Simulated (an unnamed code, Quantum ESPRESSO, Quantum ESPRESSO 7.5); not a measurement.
# Work function of Ba(110), 5 layers, one monolayer of Br on hollow sites

Wanted: work functions and the surface dipole of Ba(110), 5 layers, one monolayer of Br on hollow sites at several levels, with their cost.

Method: plane-wave DFT, PBE, GBRV ultrasoft pseudopotentials (geometry and cross-check by the unnamed code with PAW datasets; geometry under PBE), in Quantum ESPRESSO 7.5.

## Step 1: The starting structure

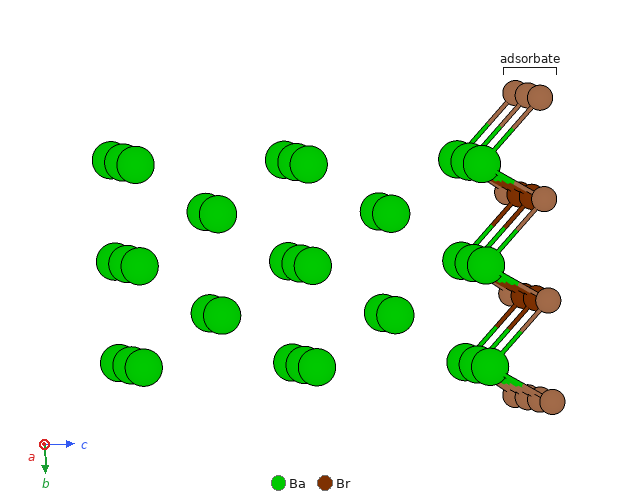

The starting structure, seen from the side, with the c axis across the page (barium green, bromine brown). 2×2×1 cells are drawn. Some periodic images of atoms are drawn too.

The cell holds 6 atoms: 5 Ba and 1 Br. Its edges and angles: a = 4.347 Å, b = 4.347 Å, c = 33.199 Å, α = 90.0°, β = 90.0°, γ = 70.5°. It derives from Ba. Vacuum lies along c.

This run has no spin polarisation although its electron count is odd. A spin-polarised state was not tried and may lie lower.

## Step 2: Relaxation with the unnamed code

The geometry comes first, from a plane-wave PAW code, so that the later runs on this slab share one structure.

input.yaml

```yaml
crystal:
  lattice:
    - [3.5496760416, -2.51, 0.0]
    - [3.5496760416, 2.51, 0.0]
    - [0.0, 0.0, 33.1987041662]
  atoms:
    - { symbol: Ba, position: [0.0, 0.0, 0.2500097582] }
    - { symbol: Ba, position: [0.5, 0.5, 0.3569318845] }
    - { symbol: Ba, position: [0.0, 0.0, 0.4638540109] }
    - { symbol: Ba, position: [0.5, 0.5, 0.5707761372] }
    - { symbol: Ba, position: [0.0, 0.0, 0.6776982636] }
    - { symbol: Br, position: [0.34, 0.34, 0.7476698273] }
kpoints:
  mp_grid: { grid: [8, 8, 1] }
hamiltonian:
  xc: pbe
scf:
  occupations: { method: fermi_dirac, width: 0.1 }
  convergence: { dr2_threshold: 1.0e-08 }
efield:
  axis: 3
  dipole_correction: true
  ramp_position: 0.97
  ramp_width: 0.04
relax:
  f_tol: 0.01
  constraints: [{ sites: [0, 1, 2] }]
output:
  write_potential: true
  write_density: true
  volumetric_format: npy
```

The run is started by

```sh
$ dft run input.yaml --threads 4 --pin off --max-ram 8192MiB --backend cpu --events-out ev --progress --plain --runs-dir out
```

Numbers of over 12 decimals in the logs are rounded to 6 here.

Log:

```text
Engine: dft, aarch64-unknown-linux-gnu
Pseudopotentials: kind: paw
Pseudopotential: Ba, paw, valence charge 10, recommended cutoff 420 eV (normal), Ba.paw
Pseudopotential: Br, paw, valence charge 7, recommended cutoff 420 eV (normal), Br.paw
Functional definition: PBE
  parameter kappa = 0.804
  parameter beta = 0.066725
  exchange = pbe_x(kappa = kappa, mu = beta*pi^2/3)
  correlation = pbe_c(beta = beta)
Crystal: 6 atoms, lattice volume = 591.580 Å³
Basis set: ecut = 420 eV, 11577 PW (Γ), exchange–correlation on 60×60×450 points (8 copies of the dense FFT grid, shifted against one another)
Bands: 35, of which v1, the nominal top of the filled ones, is band 29 counted from 1 (28 counted from 0)
Symmetry: 2 space group operations
Space group: Cm (ITA 8), of the structure as read, at distance tolerance 8.4e-5 Å
k-points: 21 of 64 (time reversal used)
Non-local potential: Ba, projectors of the file, l = 0: 3, l = 1: 2, l = 2: 2, l = 3: 2
Non-local potential: Br, projectors of the file, l = 0: 2, l = 1: 2, l = 2: 2
PAW form: soft (Blöchl's): semilocal exchange-correlation on the pseudo side does not see the compensation charge
PAW one-centre angular grid: Ba, 194 points (default); XC on 64 Gauss nodes
PAW one-centre angular grid: Br, 110 points (default); XC on 64 Gauss nodes
Initial density: superposition of atomic densities (neutral atoms: chi_scale 0, normalization atom), corrected by the library's trained network
Initial wavefunctions: pseudopotential atomic-orbital guess
Functional: x = pbe(κ = 0.804, μ = 0.219515), c = pbe(β = 0.066725)
SCF iter   1: F=—  HF=-32533.203023 eV  |F-HF|=—  |Δ(HF+E_count)|=         —  Δρ=3.40e-3  dr2=8.75e0  ethr=1.77e-3  p=-0.238 e·Å  D=-7.28e-2 V/Å  ΔV_dip=2.42 eV  dr2_dipole=6.31e0  V_vac-E_F(+/−)=5.16/2.74 eV  ⟨swp⟩=17.7  Hψ=12938  notcnv=0
efield: sawtooth ramp at fractional position 0.9700 (set: `efield.ramp_position`, or a place that a band, a saddle search or an elastic batch's reference lends), width 0.0400; the density the first Hamiltonian is built on has a dipole p = -0.238 e·Å; the dipole correction subtracts the counter field D = -7.28e-2 V/Å, which shifts the + side's vacuum level by +2.42 eV against the − side's; the planar-averaged density in the ramp window peaks in size at 2.5e-5 e/Å³
automatic band count: the SCF goes on with 41 bands, as 35 were too few: the levels above may hold too much charge
preconditioner: auto → LDOS  [metal: Δε(μ)=0.032 eV  Ē_g=2.783 eV  σ=0.100 eV  W_gap=0.08  n_scr=72 (ndim 8)  ℏωp=5.9 eV  f_vac=0.378  D(μ)=7.52/eV (n_scr^D=16)  β→1.0]
SCF iter   2: F=—  HF=-32533.076442 eV  |F-HF|=—  |Δ(HF+E_count)|=   1.27e-1  Δρ=8.22e-4  dr2=4.33e-2  ethr=1.77e-3  p=-0.329 e·Å  D=-1.01e-1 V/Å  ΔV_dip=3.34 eV  dr2_dipole=1.39e-2  V_vac-E_F(+/−)=5.79/2.45 eV  ⟨swp⟩=2.4  Hψ=1067  notcnv=0
SCF iter   3: F=—  HF=-32533.075562 eV  |F-HF|=—  |Δ(HF+E_count)|=   8.81e-4  Δρ=2.95e-4  dr2=2.59e-3  ethr=7.59e-5  p=-0.332 e·Å  D=-1.01e-1 V/Å  ΔV_dip=3.37 eV  dr2_dipole=4.19e-4  V_vac-E_F(+/−)=5.83/2.46 eV  ⟨swp⟩=2.2  Hψ=1090  notcnv=0
SCF iter   4: F=—  HF=-32533.075696 eV  |F-HF|=—  |Δ(HF+E_count)|=   1.35e-4  Δρ=1.35e-4  dr2=6.68e-4  ethr=4.54e-6  p=-0.332 e·Å  D=-1.01e-1 V/Å  ΔV_dip=3.37 eV  dr2_dipole=4.30e-5  V_vac-E_F(+/−)=5.82/2.45 eV  ⟨swp⟩=2.6  Hψ=1416  notcnv=0
SCF iter   5: F=—  HF=-32533.075671 eV  |F-HF|=—  |Δ(HF+E_count)|=   2.52e-5  Δρ=5.30e-5  dr2=6.54e-5  ethr=1.17e-6  p=-0.335 e·Å  D=-1.02e-1 V/Å  ΔV_dip=3.40 eV  dr2_dipole=6.58e-7  V_vac-E_F(+/−)=5.84/2.44 eV  ⟨swp⟩=2.2  Hψ=1120  notcnv=0
SCF iter   6: F=—  HF=-32533.075672 eV  |F-HF|=—  |Δ(HF+E_count)|=   6.81e-7  Δρ=1.93e-5  dr2=6.53e-6  ethr=1.15e-7  p=-0.334 e·Å  D=-1.02e-1 V/Å  ΔV_dip=3.39 eV  dr2_dipole=4.12e-8  V_vac-E_F(+/−)=5.83/2.44 eV  ⟨swp⟩=2.0  Hψ=1337  notcnv=0
SCF iter   7: F=—  HF=-32533.075560 eV  |F-HF|=—  |Δ(HF+E_count)|=   1.12e-4  Δρ=4.58e-6  dr2=5.27e-7  ethr=1.15e-8  p=-0.334 e·Å  D=-1.02e-1 V/Å  ΔV_dip=3.40 eV  dr2_dipole=1.10e-7  V_vac-E_F(+/−)=5.83/2.44 eV  ⟨swp⟩=2.4  Hψ=1333  notcnv=0
SCF iter   8: F=—  HF=-32533.075560 eV  |F-HF|=—  |Δ(HF+E_count)|=   1.67e-7  Δρ=1.32e-6  dr2=2.66e-8  ethr=9.25e-10  p=-0.334 e·Å  D=-1.02e-1 V/Å  ΔV_dip=3.40 eV  dr2_dipole=1.29e-11  V_vac-E_F(+/−)=5.83/2.44 eV  ⟨swp⟩=2.3  Hψ=1264  notcnv=0
SCF iter   9: F=-32533.075560 eV  HF=-32533.075560 eV  |F-HF|=2.19e-9  |Δ(HF+E_count)|=   1.60e-8  Δρ=5.59e-7  dr2=5.25e-9  ethr=1.75e-11  p=-0.334 e·Å  D=-1.02e-1 V/Å  ΔV_dip=3.40 eV  dr2_dipole=1.54e-9  V_vac-E_F(+/−)=5.83/2.44 eV  ⟨swp⟩=10.3  Hψ=6292  notcnv=0
SCF 1 converged in 9 iterations: F = -32533.075560 eV  dr2 = 5.25e-9
  greatest PAW one-centre occupation: 0.959 electrons in one spin orbital (limit 2), on the Ba atom at site 0 (counted from 0), in its partial waves of l = 0
relax step   1: F+E_penalty+E_count = -32533.07555996 eV  Δ(F+E_penalty+E_count) = +0.000e0 eV  max|allowed force component| = 1.578e0 eV/Å  Δτ_max = 0.0000 Å  (9 SCF iters, accepted)
Bands: 41, of which v1, the nominal top of the filled ones, is band 29 counted from 1 (28 counted from 0)
Initial density: handed on by an earlier stage of this run
Initial wavefunctions: those handed on with the density
SCF iter   1: F=—  HF=-32533.546937 eV  |F-HF|=—  |Δ(HF+E_count)|=         —  Δρ=2.81e-3  dr2=2.06e0  ethr=3.10e-3  p=-0.334 e·Å  D=-1.02e-1 V/Å  ΔV_dip=3.40 eV  dr2_dipole=1.90e0  V_vac-E_F(+/−)=5.77/2.37 eV  ⟨swp⟩=7.7  Hψ=2862  notcnv=0
efield: sawtooth ramp at fractional position 0.9700 (set: `efield.ramp_position`, or a place that a band, a saddle search or an elastic batch's reference lends), width 0.0400; the density the first Hamiltonian is built on has a dipole p = -0.334 e·Å; the dipole correction subtracts the counter field D = -1.02e-1 V/Å, which shifts the + side's vacuum level by +3.40 eV against the − side's; the planar-averaged density in the ramp window peaks in size at 2.0e-6 e/Å³
preconditioner: auto → LDOS  [metal: Δε(μ)=0.031 eV  Ē_g=2.778 eV  σ=0.100 eV  W_gap=0.08  n_scr=72 (ndim 8)  ℏωp=5.9 eV  f_vac=0.381  D(μ)=7.33/eV (n_scr^D=14)  β→1.0]
SCF iter   2: F=—  HF=-32533.470769 eV  |F-HF|=—  |Δ(HF+E_count)|=   7.62e-2  Δρ=2.34e-3  dr2=1.19e-1  ethr=3.10e-3  p=-0.181 e·Å  D=-5.55e-2 V/Å  ΔV_dip=1.84 eV  dr2_dipole=3.41e-4  V_vac-E_F(+/−)=4.27/2.43 eV  ⟨swp⟩=3.1  Hψ=1428  notcnv=0
SCF iter   3: F=—  HF=-32533.444945 eV  |F-HF|=—  |Δ(HF+E_count)|=   2.58e-2  Δρ=1.07e-3  dr2=5.04e-2  ethr=2.09e-4  p=-0.226 e·Å  D=-6.90e-2 V/Å  ΔV_dip=2.29 eV  dr2_dipole=6.62e-3  V_vac-E_F(+/−)=4.73/2.44 eV  ⟨swp⟩=2.9  Hψ=1748  notcnv=0
[...]
SCF iter   9: F=-32533.499867 eV  HF=-32533.499867 eV  |F-HF|=3.07e-9  |Δ(HF+E_count)|=   3.17e-8  Δρ=9.06e-7  dr2=9.55e-9  ethr=1.75e-11  p=-0.132 e·Å  D=-4.04e-2 V/Å  ΔV_dip=1.34 eV  dr2_dipole=4.84e-10  V_vac-E_F(+/−)=3.78/2.44 eV  ⟨swp⟩=10.6  Hψ=6409  notcnv=0
SCF 3 converged in 9 iterations: F = -32533.499867 eV  dr2 = 9.55e-9
relax step   3: F+E_penalty+E_count = -32533.49986702 eV  Δ(F+E_penalty+E_count) = -6.068e-2 eV  max|allowed force component| = 1.506e-1 eV/Å  Δτ_max = 0.1646 Å  (9 SCF iters, accepted)
[...]
relax step   4: F+E_penalty+E_count = -32533.50703557 eV  Δ(F+E_penalty+E_count) = -7.169e-3 eV  max|allowed force component| = 5.684e-2 eV/Å  Δτ_max = 0.0552 Å  (8 SCF iters, accepted)
[...]
relax step   5: F+E_penalty+E_count = -32533.50877890 eV  Δ(F+E_penalty+E_count) = -1.743e-3 eV  max|allowed force component| = 1.161e-2 eV/Å  Δτ_max = 0.0497 Å  (7 SCF iters, accepted)
[...]
relax step   6: F+E_penalty+E_count = -32533.50888987 eV  Δ(F+E_penalty+E_count) = -1.110e-4 eV  max|allowed force component| = 2.401e-3 eV/Å  Δτ_max = 0.0191 Å  (6 SCF iters, accepted)
[...]
relax step   7: F+E_penalty+E_count = -32533.50892396 eV  Δ(F+E_penalty+E_count) = -3.409e-5 eV  max|allowed force component| = 4.374e-3 eV/Å  Δτ_max = 0.0145 Å  (7 SCF iters, accepted)
[...]
relax step   8: F+E_penalty+E_count = -32533.50899065 eV  Δ(F+E_penalty+E_count) = -6.670e-5 eV  max|allowed force component| = 5.684e-3 eV/Å  Δτ_max = 0.0403 Å  (9 SCF iters, accepted)
SCF iter   1: F=—  HF=-32533.509105 eV  |F-HF|=—  |Δ(HF+E_count)|=         —  Δρ=2.80e-4  dr2=2.22e-3  ethr=3.33e-5  p=-0.146 e·Å  D=-4.47e-2 V/Å  ΔV_dip=1.48 eV  dr2_dipole=1.20e-3  V_vac-E_F(+/−)=3.92/2.44 eV  ⟨swp⟩=4.4  Hψ=2534  notcnv=0
efield: sawtooth ramp at fractional position 0.9700 (set: `efield.ramp_position`, or a place that a band, a saddle search or an elastic batch's reference lends), width 0.0400; the density the first Hamiltonian is built on has a dipole p = -0.146 e·Å; the dipole correction subtracts the counter field D = -4.47e-2 V/Å, which shifts the + side's vacuum level by +1.48 eV against the − side's; the planar-averaged density in the ramp window peaks in size at 2.0e-6 e/Å³
SCF iter   2: F=—  HF=-32533.509176 eV  |F-HF|=—  |Δ(HF+E_count)|=   7.13e-5  Δρ=1.16e-4  dr2=1.82e-3  ethr=3.90e-6  p=-0.145 e·Å  D=-4.43e-2 V/Å  ΔV_dip=1.47 eV  dr2_dipole=1.17e-3  V_vac-E_F(+/−)=3.91/2.44 eV  ⟨swp⟩=2.0  Hψ=1130  notcnv=0
SCF iter   3: F=—  HF=-32533.509126 eV  |F-HF|=—  |Δ(HF+E_count)|=   5.01e-5  Δρ=3.41e-5  dr2=2.38e-4  ethr=3.20e-6  p=-0.146 e·Å  D=-4.45e-2 V/Å  ΔV_dip=1.48 eV  dr2_dipole=1.54e-4  V_vac-E_F(+/−)=3.92/2.44 eV  ⟨swp⟩=1.8  Hψ=879  notcnv=0
SCF iter   4: F=—  HF=-32533.509129 eV  |F-HF|=—  |Δ(HF+E_count)|=   3.06e-6  Δρ=3.16e-5  dr2=9.90e-6  ethr=4.18e-7  p=-0.146 e·Å  D=-4.45e-2 V/Å  ΔV_dip=1.48 eV  dr2_dipole=3.12e-7  V_vac-E_F(+/−)=3.91/2.44 eV  ⟨swp⟩=2.0  Hψ=920  notcnv=0
SCF iter   5: F=—  HF=-32533.509029 eV  |F-HF|=—  |Δ(HF+E_count)|=   9.99e-5  Δρ=4.02e-6  dr2=1.27e-6  ethr=1.74e-8  p=-0.146 e·Å  D=-4.46e-2 V/Å  ΔV_dip=1.48 eV  dr2_dipole=6.49e-7  V_vac-E_F(+/−)=3.92/2.44 eV  ⟨swp⟩=2.0  Hψ=1357  notcnv=0
SCF iter   6: F=—  HF=-32533.509029 eV  |F-HF|=—  |Δ(HF+E_count)|=   9.79e-8  Δρ=2.41e-6  dr2=1.39e-7  ethr=2.23e-9  p=-0.146 e·Å  D=-4.46e-2 V/Å  ΔV_dip=1.48 eV  dr2_dipole=7.71e-8  V_vac-E_F(+/−)=3.92/2.44 eV  ⟨swp⟩=2.0  Hψ=1064  notcnv=0
SCF iter   7: F=—  HF=-32533.509029 eV  |F-HF|=—  |Δ(HF+E_count)|=   1.43e-8  Δρ=7.25e-7  dr2=1.56e-7  ethr=2.44e-10  p=-0.146 e·Å  D=-4.46e-2 V/Å  ΔV_dip=1.48 eV  dr2_dipole=1.07e-7  V_vac-E_F(+/−)=3.92/2.44 eV  ⟨swp⟩=2.0  Hψ=1108  notcnv=0
SCF iter   8: F=-32533.509029 eV  HF=-32533.509029 eV  |F-HF|=1.29e-8  |Δ(HF+E_count)|=   2.12e-9  Δρ=2.27e-7  dr2=8.28e-9  ethr=1.75e-11  p=-0.146 e·Å  D=-4.46e-2 V/Å  ΔV_dip=1.48 eV  dr2_dipole=5.35e-9  V_vac-E_F(+/−)=3.92/2.44 eV  ⟨swp⟩=8.3  Hψ=5845  notcnv=0
SCF 9 converged in 8 iterations: F = -32533.509029 eV  dr2 = 8.28e-9
relax step   9: F+E_penalty+E_count = -32533.50902900 eV  Δ(F+E_penalty+E_count) = -3.835e-5 eV  max|allowed force component| = 4.018e-3 eV/Å  Δτ_max = 0.0341 Å  (8 SCF iters, accepted)
NSCF: frozen V_eff on 21 k-points
the band table was solved once a step of the walk had ended and its energy, with any forces and stress, was formed, with the checks that follow a solve (4928 applications of the Hamiltonian). They found nothing against the state; the energy, forces and stress were not computed again (output.eigenvalues in the input reference)
WARN: The output density's exchange-correlation potential varies sharply where the density is thin. Do not read a vacuum level from v_tot or v_xc, or from such a field of the output density. On a cell that repeats whose density bears no net charge and no dipole along the vacuum's axis use v_es (v_loc + v_h of the components); under efield.dipole_correction with no amplitude use v_es + v_field, which holds any externa [...]
SCF converged after 8 iterations
Free energy (F): -32533.509029 eV
Harris-Foulkes:  -32533.509029 eV  (|F-HF|=1.29e-8)
Internal energy: -32533.257980 eV  (E = F + TS)
E sigma→0 (E₀):  -32533.383505 eV
Entropy (-TS):   -0.251049 eV (-41.841 meV/atom)
Fermi energy:    2.127004 eV
Dipole field:    D = -0.044644 V/Å  (p = -0.145954 e·Å, saw-weighted, corrected)
Work function:   Φ+ = 3.9177 eV   Φ− = 2.4355 eV
Levels:          The Fermi level and band energies are counted from a zero that moves with the ramp; work functions are not
--- Per-component energies (eV) ---
  E_band       = -658.524694
  E_kinetic    = 966.194017
  E_local      = -17513.492661  (includes V_loc(G=0)·N_el)
  E_nonlocal   = 355.519986
  E_hartree    = 8247.428103
  E_xc         = -1097.583579
  E_vxc        = -772.005393  (∫ρ·V_xc dr)
  E_paw        = -28375.696411  (= ΣΔE_a)
  E_vpaw       = -190.395290  (= ΣTr[D̂ρ^β])
  E_aug_tail   = -0.000009  (compensation charges beyond the density's cutoff)
  E_efield     = 0.003258  (sawtooth field / dipole correction)
  E_vefield    = 0.799380  (∫n·V_field dr)
  E_ewald      = 4884.369316
  E_smearing   = -0.251049  (= −TS)
  E_closure    = -0.000000  (closes the sum)
  Σ components = -32533.509029   (vs F -32533.509029, Δ=0.00e0)
--- Forces (eV/Å), atoms counted from 1 ---
  atom   1  Ba    -0.00002128     0.00000000     0.05735101
  atom   2  Ba     0.00009079     0.00000000    -0.06391721
  atom   3  Ba    -0.00101677     0.00000000     0.00749401
  atom   4  Ba     0.00067708     0.00000000    -0.00321553
  atom   5  Ba     0.00295712     0.00000000     0.00401827
  atom   6  Br    -0.00268743     0.00000000    -0.00172570
  max |Σ_I F_I| component: 4.85e-6 eV/Å
--- Band table (eV; the first three rows and the last of 21) ---
  k-point 0: bands = [... 25 lower, -0.0686, 0.5026, 1.0373, 1.7112, 2.5543, 2.8383, 2.9525, 3.1245, ... 8 higher]
  k-point 1: bands = [... 25 lower, 0.1287, 0.6903, 1.2374, 1.8592, 2.5857, 2.8248, 2.9017, 3.0224, ... 8 higher]
  k-point 2: bands = [... 25 lower, 0.6171, 1.1044, 1.6509, 2.1551, 2.5569, 2.6969, 2.7344, 2.8604, ... 8 higher]
  k-point 20: bands = [... 25 lower, 1.6205, 1.6798, 1.7088, 1.8016, 1.9712, 2.4027, 2.7975, 2.9401, ... 8 higher]
--- Relaxed structure (9 steps of the walk, 9 accepted, 0 SCFs on fresh bases) ---
  F+E_penalty+E_count = -32533.50902900 eV   max|allowed force component| = 4.018e-3 eV/Å
  atoms:
    - { symbol: Ba, position: [0.0, 0.0, 0.2500097582] }
    - { symbol: Ba, position: [0.5, 0.5, 0.356932] }
    - { symbol: Ba, position: [0.0, 0.0, 0.463854] }
    - { symbol: Ba, position: [0.498791, 0.498791, 0.571344] }
    - { symbol: Ba, position: [0.0044221, 0.0044221, 0.686508] }
    - { symbol: Br, position: [0.391966, 0.391966, 0.739782] }
```

The job ended after 2 min (4 threads of Arm Neoverse V1, shared host; peak memory 1.2 GiB; 7.8 min of CPU time).

Step by step:

```csv
step,energy less that of the first step (eV),largest force component (eV/Å)
1,0.0000,1.5783
2,-0.3636,0.4975
3,-0.4243,0.1506
4,-0.4315,0.0568
5,-0.4332,0.0116
6,-0.4333,0.0024
7,-0.4334,0.0044
8,-0.4334,0.0057
9,-0.4335,0.0040
```

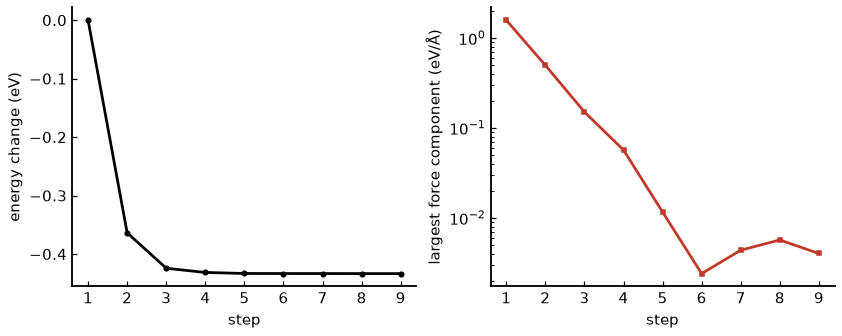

Energy and largest force along the relaxation.

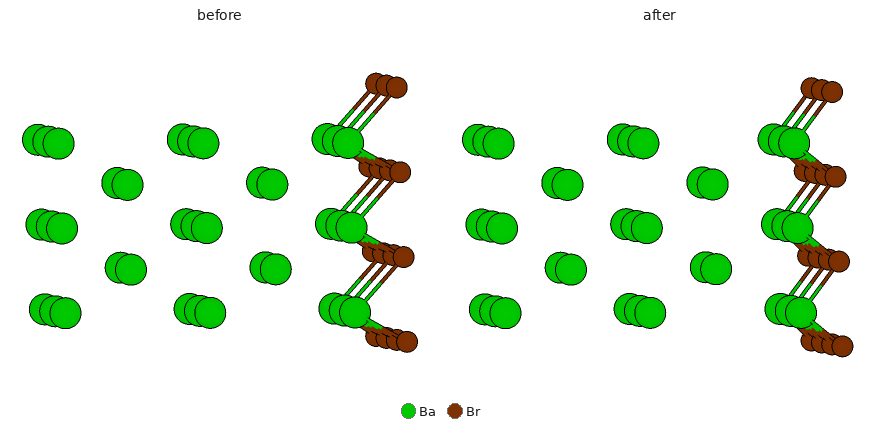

Before and after, at one scale.

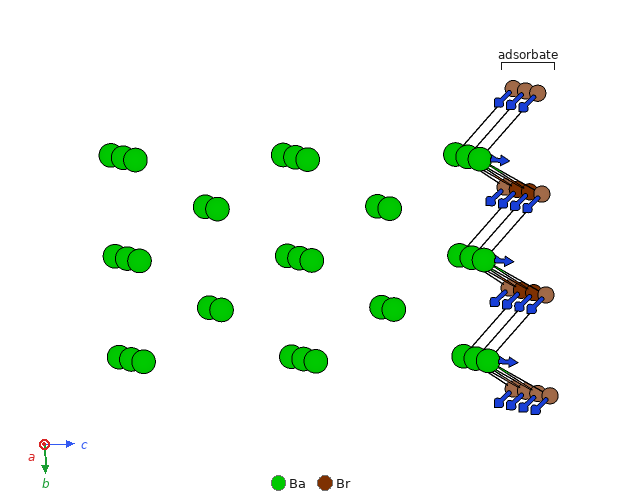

Displacements in the relaxation, exaggerated; the longest in the cell stands for 0.45 Å. 2×2×1 cells are drawn. Some periodic images of atoms are drawn too.

The atoms that moved most (Å):

```csv
atom,dx,dy,dz,length
Br6,0.369,0.000,-0.262,0.452
Ba5,0.031,0.000,0.292,0.294
Ba4,-0.009,0.000,0.019,0.021
```

The relaxation lowers the energy by 72 meV an atom. Held were the atoms numbered 1, 2 and 3; the forces quoted are those on the free ones.

This step gave:

```
free energy                     : -32533.5090 eV
energy at zero smearing         : -32533.3835 eV
smearing term TS                : 0.2510 eV
Fermi energy                    : 2.127 eV
symmetry operations             : 2
work function of the upper face : 3.918 eV
work function of the lower face : 2.435 eV
dipole along the normal         : -0.1460 e·Å
```

(Part 1 of 6 ends here.)

[Logs are printed without paths, hosts, clocks, repeated set-up lines and the standing remarks that a program may print on its own settings, such as how far it seeks lower states.]

[Hosts, paths, dates, database ids (printed as entryN), source tags and the programs' standing remarks are cut or masked in the printed files.]

[Maps of the electrostatic potential energy from the unnamed code leave out the sawtooth potential of an applied field or a dipole correction, so their vacuum need not be flat; planar profiles and work functions include it.]
